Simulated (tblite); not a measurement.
**Energy and gradient calculation of CH6AlNO**

- system: CH6AlNO, SMILES OC[NH][AlH2]
- method: GFN1-xTB, U-SCC (tblite 0.8.0)

The geometry comes from this level: GFN2-xTB.

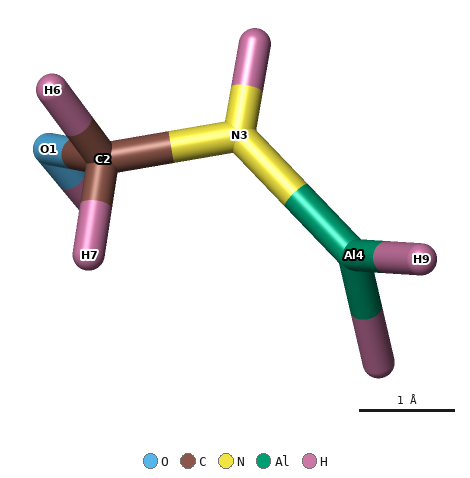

**Figure 1.** The input geometry (stick view, seen at a tilt; atoms are numbered from 1 in the order of the input). Sticks mark near contacts. Bond lengths as drawn: Al–H 1.54 Å, Al–N 1.79 Å, C–H 1.10 to 1.11 Å, C–N 1.45 Å, C–O 1.40 Å, H–N 1.02 Å and H–O 0.97 Å.

Results in brief

```tsv
quantity	value
outcome	converged
total energy	−14.519985 hartree
basis functions	33
largest force	0.744 eV/Å
HOMO	−10.34 eV
LUMO	−5.70 eV
dipole moment	1.59 D
hardware	1 thread of Intel Xeon @ 2.50GHz (Skylake/Cascade Lake), 189 GiB of memory available, shared host
peak memory	0.067 GiB
```

Input file (calc.py)
```python
"""GFN1-xTB energy and gradient"""
import json
import numpy as np
from tblite.interface import Calculator
from tblite.interface import symbols_to_numbers

symbols = list(map(str, np.loadtxt("start.xyz", skiprows=2, usecols=0, dtype=str, ndmin=1)))
numbers = np.array(symbols_to_numbers(symbols))
positions = np.loadtxt("start.xyz", skiprows=2, usecols=(1, 2, 3), ndmin=2) / 0.5291772

calc = Calculator("GFN1-xTB", numbers, positions, charge=0, uhf=0)
calc.set("accuracy", 0.1)
calc.add("spin-polarization", 1.0)
wfn = calc.singlepoint()

print(f"Energy: {wfn.get('energy') * 2625.4996:.8f} kJ/mol")
eps = np.atleast_2d(wfn.get("orbital-energies")) * 27.211386
occ = np.atleast_2d(wfn.get("orbital-occupations"))
filled = occ.sum(axis=0) if eps.shape[0] == 1 else occ[0]
homo = np.nonzero(filled > 0.5)[0].max()
print(f"HOMO {eps[0, homo]:.4f} eV")
if homo + 1 < eps.shape[1]:
    print(f"LUMO {eps[0, homo + 1]:.4f} eV, gap {eps[0, homo + 1] - eps[0, homo]:.4f} eV")
mu = wfn.get("dipole") * 2.541746
print(f"dipole: {np.linalg.norm(mu):.4f} D, components " + " ".join(f"{c:.4f}" for c in mu))
q = wfn.get("charges")
g = wfn.get("gradient")
print("atom     charge      dE/dx        dE/dy        dE/dz   (Eh/bohr)")
for i, s in enumerate(symbols):
    print(f"{s:<2}{i + 1:<3} {q[i]:9.4f} {g[i, 0]:12.7f} {g[i, 1]:12.7f} {g[i, 2]:12.7f}")
print(f"gradient norm {np.linalg.norm(g):.6f} Eh/bohr")
out = {k: np.asarray(wfn.get(k)).tolist() for k in ("energy", "gradient", "charges", "dipole", "orbital-energies", "orbital-occupations")}
out.update(symbols=symbols, positions=(positions * 0.529177210903).tolist())
json.dump(out, open("results.json", "w"))
```

File start.xyz
```
10
start geometry
O      0.460000     0.047180    -2.003390
C      0.578370    -0.575080    -0.759270
N     -0.585930    -0.378950     0.083320
Al    -0.551520     0.574900     1.591970
H      0.247340     0.978820    -1.860580
H      0.748460    -1.634850    -0.984290
H      1.450160    -0.183530    -0.204420
H     -1.387800    -0.824320    -0.355150
H     -0.530780    -0.115970     2.966580
H     -0.428290     2.111800     1.525250
```

Command:
```bash
python calc.py
```

Output
```
------------------------------------------------------------
  cycle        total energy    energy error   density error
------------------------------------------------------------
      1     -14.36750618019  -1.4470399E+01   4.1024197E-01
      2     -14.51163131601  -1.4412514E-01   1.9901188E-01
      3     -14.51850528807  -6.8739721E-03   6.3684911E-02
      4     -14.51967775763  -1.1724696E-03   1.3422912E-02
      5     -14.51997338771  -2.9563008E-04   2.6953460E-03
      6     -14.51998429778  -1.0910064E-05   5.2952590E-04
      7     -14.51998483362  -5.3584350E-07   7.4259454E-05
      8     -14.51998485488  -2.1264805E-08   2.7792962E-05
      9     -14.51998485685  -1.9664945E-09   1.1882199E-05
     10     -14.51998485731  -4.5677595E-10   1.3808404E-06
------------------------------------------------------------

 total:                                   0.018 sec
Energy: -38122.21443487 kJ/mol
HOMO -10.3440 eV
LUMO -5.6980 eV, gap 4.6459 eV
dipole: 1.5933 D, components -0.8492 0.6205 1.1969
atom     charge      dE/dx        dE/dy        dE/dz   (Eh/bohr)
O 1     -0.5688    0.0019578   -0.0064276    0.0079064
C 2      0.3319   -0.0060696    0.0050905   -0.0045435
N 3     -0.5489    0.0091750    0.0067593    0.0050602
Al4      0.4533   -0.0012026   -0.0092007   -0.0111037
H 5      0.3360    0.0015607   -0.0015240    0.0005159
H 6      0.0231    0.0004321    0.0031579   -0.0016973
H 7      0.0079   -0.0058351   -0.0004060    0.0003217
H 8      0.2097   -0.0009609    0.0003632    0.0005993
H 9     -0.1184    0.0014269    0.0014461    0.0016129
H 10    -0.1257   -0.0004844    0.0007413    0.0013282
gradient norm 0.024880 Eh/bohr
```

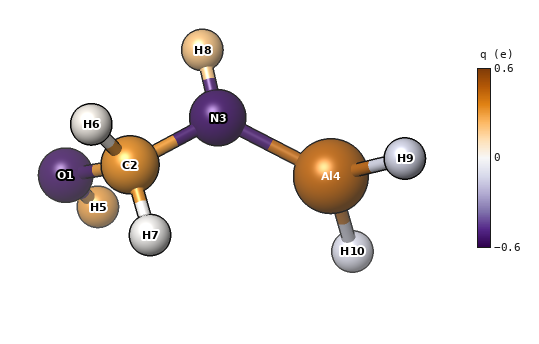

**Figure 2.** Mulliken charges, as the colour of each atom (ball-and-stick view, seen at a tilt; atoms are numbered from 1 in the order of the input). By element: O −0.57, C +0.33, N −0.55, Al +0.45 and H −0.13 to +0.34 e.

Run time: the tblite run behind this (10 atoms in its input) needed 0.4 s of wall time on one thread of Intel Xeon at 2.5 GHz (Skylake/Cascade Lake). The machine was shared with other jobs, which can slow a run.
